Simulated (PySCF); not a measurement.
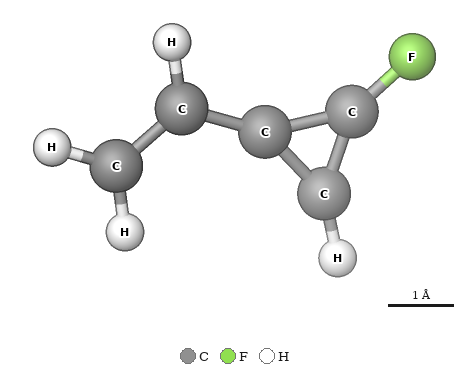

Figure 1. The input geometry (ball-and-stick view, seen at a tilt). Bond lengths as drawn: C–C 1.35 to 1.41 Å, C–F 1.27 Å and C–H 1.07 to 1.08 Å.

**NMR shielding calculation, with input and output: C$_{5}$H$_{4}$F (charge +1)**

- system: C$_{5}$H$_{4}$F, charge +1
- method: GIAO PBE0/6-31G NMR shielding, non-relativistic, gas phase (PySCF 2.14.0)

The geometry comes from this level: GFN2-xTB. It belongs to a series of runs on one base structure; here: PBE0/6-31G; guess vsap; level_shift 0.3. Figures and captions count atoms from 1; the log counts them from 0 in places.

## Log
```
final grid: 89136 points
cycle   1  E = -291.8830220036  dE = -3.229e-01  |g| = 5.698e-01  |ddm| = 1.875e+00
cycle   2  E = -291.9280205689  dE = -4.500e-02  |g| = 4.042e-01  |ddm| = 9.249e-01
cycle   3  E = -291.9617213418  dE = -3.370e-02  |g| = 9.742e-02  |ddm| = 2.742e-01
cycle   4  E = -291.9645302598  dE = -2.809e-03  |g| = 2.182e-02  |ddm| = 9.554e-02
cycle   5  E = -291.9647077972  dE = -1.775e-04  |g| = 7.019e-03  |ddm| = 3.009e-02
cycle   6  E = -291.9647303024  dE = -2.251e-05  |g| = 2.758e-03  |ddm| = 1.190e-02
cycle   7  E = -291.9647357292  dE = -5.427e-06  |g| = 1.059e-03  |ddm| = 5.294e-03
cycle   8  E = -291.9647369803  dE = -1.251e-06  |g| = 5.770e-04  |ddm| = 3.163e-03
cycle   9  E = -291.9647373087  dE = -3.284e-07  |g| = 3.113e-04  |ddm| = 1.434e-03
cycle  10  E = -291.9647373958  dE = -8.712e-08  |g| = 1.507e-04  |ddm| = 7.655e-04
cycle  11  E = -291.9647374179  dE = -2.210e-08  |g| = 8.163e-05  |ddm| = 3.368e-04
cycle  12  E = -291.9647374237  dE = -5.797e-09  |g| = 4.231e-05  |ddm| = 1.611e-04
cycle  13  E = -291.9647374252  dE = -1.463e-09  |g| = 2.470e-05  |ddm| = 8.534e-05
cycle  14  E = -291.9647374256  dE = -4.417e-10  |g| = 1.477e-05  |ddm| = 3.979e-05
level shift removed, Fock matrix diagonalised once more
converged SCF energy = -291.9647374256

GIAO shielding tensors (ppm)
atom      isotropic    diamagn.    paramagn.     s11        s22        s33       span
  0 C       27.696     256.962    -229.266    -89.899    -12.477    185.463    275.363
  1 C       88.342     257.120    -168.778    -12.858     87.419    190.464    203.322
  2 C       44.314     251.906    -207.592    -87.483     34.171    186.254    273.737
  3 C       59.157     264.173    -205.016    -63.987     45.143    196.315    260.302
  4 C       35.205     262.618    -227.413    -33.794     10.862    128.545    162.339
  5 F      233.299     466.354    -233.055      5.565    162.753    531.580    526.015
  6 H       24.032      27.393      -3.360     20.238     24.985     26.874      6.636
  7 H       24.000      30.372      -6.372     19.297     25.011     27.692      8.395
  8 H       24.946      27.895      -2.948     22.767     24.865     27.205      4.438
  9 H       24.067      27.740      -3.673     23.489     23.880     24.832      1.343
```

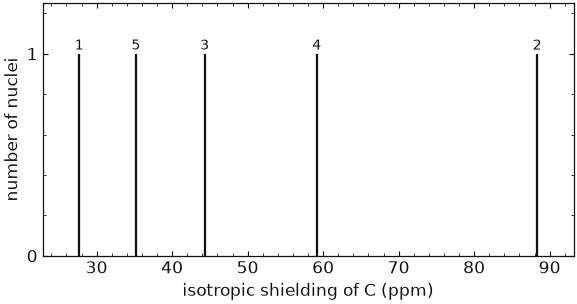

Figure 2. Isotropic shieldings of the carbon nuclei in this fixed geometry, labelled by atom number; shielding grows to the right, so chemical shift grows to the left. The least shielded is C1 (27.7 ppm), the most shielded C2 (88.3 ppm).

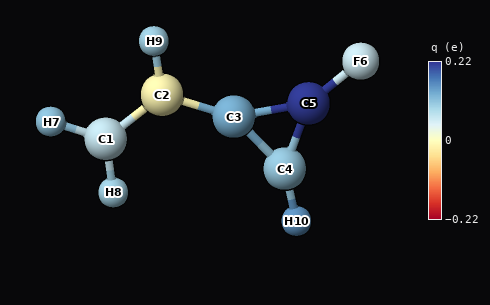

Figure 3. Hirshfeld charges, as the colour of each atom (ball-and-stick view, seen at a tilt; atoms are numbered from 1 in the order of the input). By element: C −0.01 to +0.21, F +0.06 and H +0.09 to +0.15 e.

This output came from the following input.

## Input file
```
{"job": {"kind": "nmr", "xc": "PBE0", "basis": "6-31G", "pop": true, "scf": {"guess": "vsap", "level_shift": 0.3}}, "charge": 1, "multiplicity": 1}
C     -1.778813    -0.559976     0.243007
C     -0.926460     0.253118    -0.411010
C      0.450127     0.229929    -0.150729
C      1.563953    -0.283863     0.546057
C      1.750998     0.695135    -0.383668
F      2.534441     1.468612    -1.008621
H     -2.837872    -0.535286     0.035857
H     -1.442320    -1.261316     0.992185
H     -1.275541     0.952950    -1.160314
H      1.970369    -0.954649     1.274709
```

The first line tells a small driver script what to run in PySCF; the rest is the geometry in Å.

Launched with:
```bash
OMP_NUM_THREADS=1 python <driver script> task.json out
```

## Results in brief

- outcome: converged
- total energy: −291.964737 hartree
- HOMO: −13.81 eV
- LUMO: −7.92 eV
- isotropic shielding, C: 27.7 to 88.3 ppm
- isotropic shielding, F: 233.3 ppm
- isotropic shielding, H: 24.0 to 24.9 ppm
- hardware: 1 CPU thread, shared host
- wall time: 4.6 s
- peak memory: 0.42 GiB

## Remarks

Settings chosen away from the usual ones: PBE0/6-31G; guess vsap; level_shift 0.3.

Hardware: one thread of Arm Neoverse V2. The machine was shared with other jobs.
